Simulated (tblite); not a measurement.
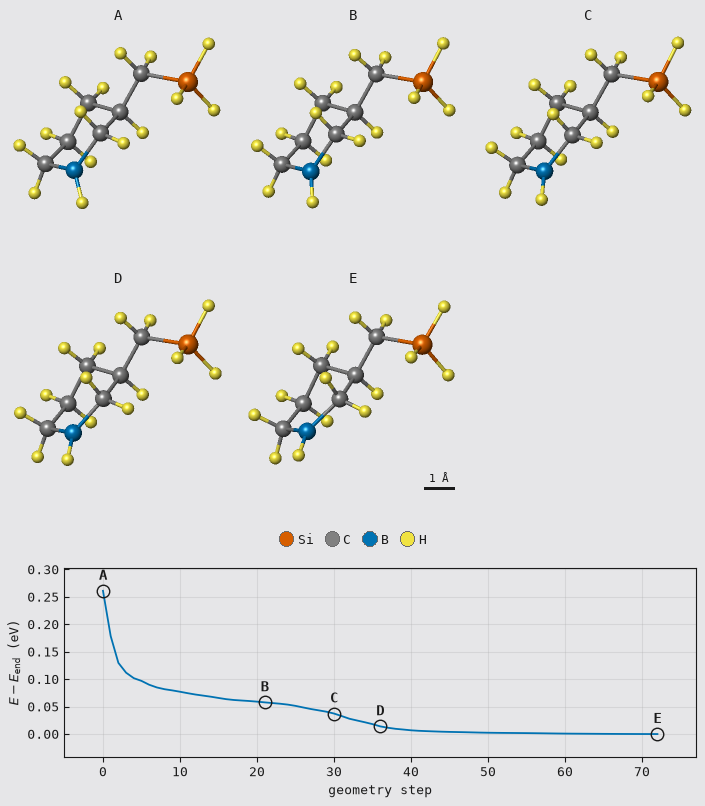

Frames of a relaxation of C$_{6}$H$_{15}$BSi, marked on the history of the run. The picture is a ball-and-stick view, seen from a free direction.

Computed with GFN2-xTB geometry optimisation, gas phase in tblite. 

> Describe the path.

After 72 geometry steps the energy has fallen by 0.261 eV. The atom that moves furthest after the best rigid fit is an H atom (0.86 Å). By element the largest moves are H 0.86 Å, C 0.19 Å, B 0.11 Å, Si 0.05 Å. Among the contacts that change: C–H 1.125 → 1.094 Å, C–C 1.555 → 1.532 Å, C–Si 1.885 → 1.902 Å, B–C 1.588 → 1.571 Å. Among the angles between lasting bonds that change: B–C–C 109.7° → 114.5°, C–C–B 111.3° → 116.1°, H–C–H 108.5° → 104.9°. Among other motions, torsion angles change about B–C by about 35°, B–C by about 35°. Cost: 1.9 s on 1 thread of Intel(R) Xeon(R) Processor @ 2.50GHz, on a shared host. From step 0 to 21: an H atom moves most (0.22 Å), energy −0.203 eV. From step 21 to 30: an H atom moves most (0.26 Å), energy −0.020 eV. From step 30 to 36: an H atom moves most (0.18 Å), energy −0.023 eV. From step 36 to 72: an H atom moves most (0.21 Å), energy −0.014 eV.

| step | E − E(0), eV |
| --- | --- |
| 0 | 0.0000 |
| 1 | -0.0825 |
| 2 | -0.1313 |
| 3 | -0.1492 |
| 4 | -0.1592 |
| 5 | -0.1642 |
| 6 | -0.1712 |
| 7 | -0.1762 |
| 8 | -0.1794 |
| 9 | -0.1815 |
| 10 | -0.1840 |
| 13 | -0.1910 |
| 17 | -0.1990 |
| 20 | -0.2020 |
| 23 | -0.2058 |
| 26 | -0.2126 |
| 30 | -0.2237 |
| 33 | -0.2364 |
| 36 | -0.2471 |
| 39 | -0.2529 |
| 43 | -0.2563 |
| 46 | -0.2575 |
| 49 | -0.2584 |
| 52 | -0.2590 |
| 56 | -0.2595 |
| 59 | -0.2601 |
| 62 | -0.2605 |
| 65 | -0.2608 |
| 69 | -0.2610 |
| 72 | -0.2611 |
